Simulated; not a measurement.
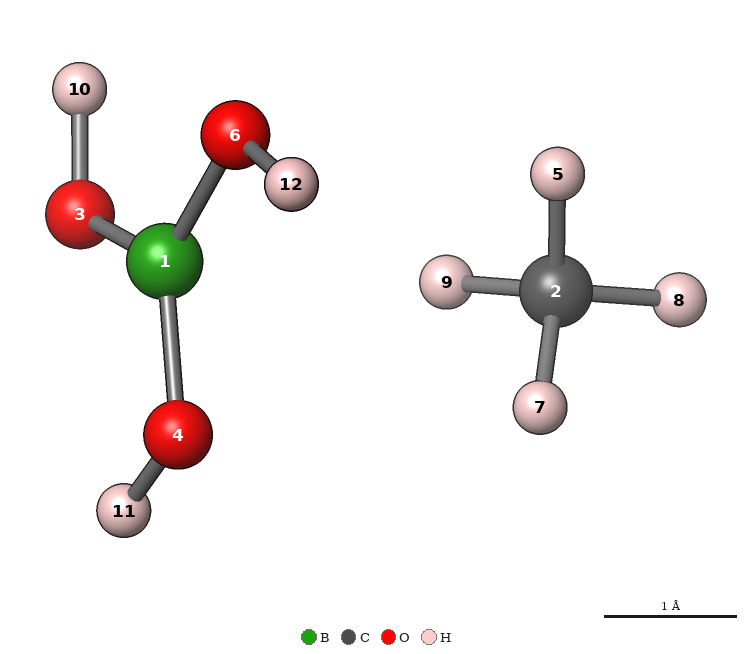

Atoms carry their numbers in the input. The geometry was computed by an optimisation with PBE0-D4/def2-TZVP. No frequency run is at hand to confirm it as a minimum.

List the bonds and their lengths.

| bond | length (Å) |
| --- | --- |
| B1–O3 | 1.366 |
| B1–O4 | 1.366 |
| B1–O6 | 1.366 |
| C2–H5 | 1.090 |
| C2–H7 | 1.090 |
| C2–H8 | 1.090 |
| C2–H9 | 1.090 |
| O3–H10 | 0.960 |
| O4–H11 | 0.960 |
| O6–H12 | 0.960 |

Run time: the PBE0-D4/def2-TZVP run behind this (12 atoms in its input) took 71 s of wall time on 8 threads of Arm Neoverse V2. The host was shared with other jobs. The program was a development build.
